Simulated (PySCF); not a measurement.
```json
{"atom": "C", "x (Å)": "3.7195", "y (Å)": "0.2669", "z (Å)": "-0.7181"}
{"atom": "C", "x (Å)": "2.4975", "y (Å)": "-0.2413", "z (Å)": "-0.7202"}
{"atom": "O", "x (Å)": "1.4583", "y (Å)": "0.3911", "z (Å)": "-0.1288"}
{"atom": "B", "x (Å)": "0.1992", "y (Å)": "-0.0682", "z (Å)": "-0.0941"}
{"atom": "C", "x (Å)": "-0.8357", "y (Å)": "0.8305", "z (Å)": "0.6447"}
{"atom": "C", "x (Å)": "-2.1358", "y (Å)": "0.5830", "z (Å)": "0.8071"}
{"atom": "C", "x (Å)": "-2.8536", "y (Å)": "-0.6276", "z (Å)": "0.3012"}
{"atom": "F", "x (Å)": "-4.1855", "y (Å)": "-0.5726", "z (Å)": "0.6389"}
{"atom": "H", "x (Å)": "3.9294", "y (Å)": "1.2088", "z (Å)": "-0.2426"}
{"atom": "H", "x (Å)": "4.5334", "y (Å)": "-0.2484", "z (Å)": "-1.1919"}
{"atom": "H", "x (Å)": "2.2670", "y (Å)": "-1.1915", "z (Å)": "-1.1956"}
{"atom": "H", "x (Å)": "-0.0885", "y (Å)": "-1.0980", "z (Å)": "-0.6008"}
{"atom": "H", "x (Å)": "-0.4637", "y (Å)": "1.7540", "z (Å)": "1.0721"}
{"atom": "H", "x (Å)": "-2.7818", "y (Å)": "1.2716", "z (Å)": "1.3384"}
{"atom": "H", "x (Å)": "-2.4570", "y (Å)": "-1.5495", "z (Å)": "0.7410"}
{"atom": "H", "x (Å)": "-2.8105", "y (Å)": "-0.6998", "z (Å)": "-0.7913"}
```

Geometry: GFN2-xTB.

Method: PySCF, CAM-B3LYP/def2-SVPD, SCF density, gas phase.

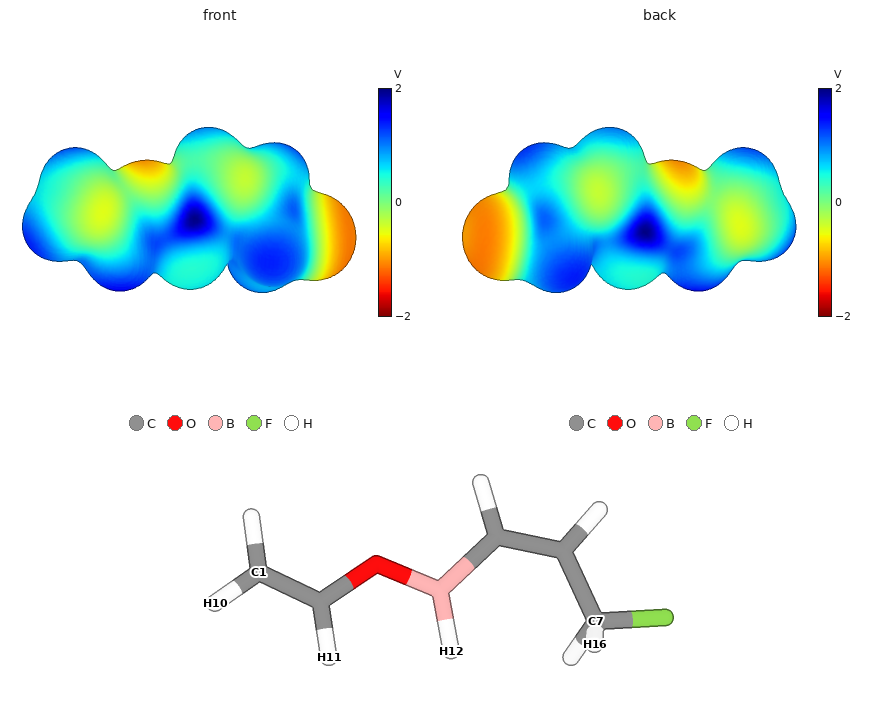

C5H8BFO. The molecular electrostatic potential painted on the density surface at 0.004 e/bohr³, seen from the front and from behind; the colour scale runs from red (negative) to blue (positive). The bare structure is drawn below in the same view.

Question: Which sites attract a positive test charge, and which a negative one?

Answer: A positive charge is drawn to the negative regions and a negative charge to the positive ones. The most negative region (about −1.1 V) lies over F8, the most positive (about +1.8 V) over B4.

Question: How polar is the molecule by this calculation?

Answer: Its dipole moment is 1.91 D.

Timing: the TDDFT CAM-B3LYP/def2-SVPD run behind this (16 atoms in its input) took 2.4 min of wall time on one thread of Intel Xeon at 2.5 GHz, with a peak memory of 1 GiB. The host was shared with other jobs.
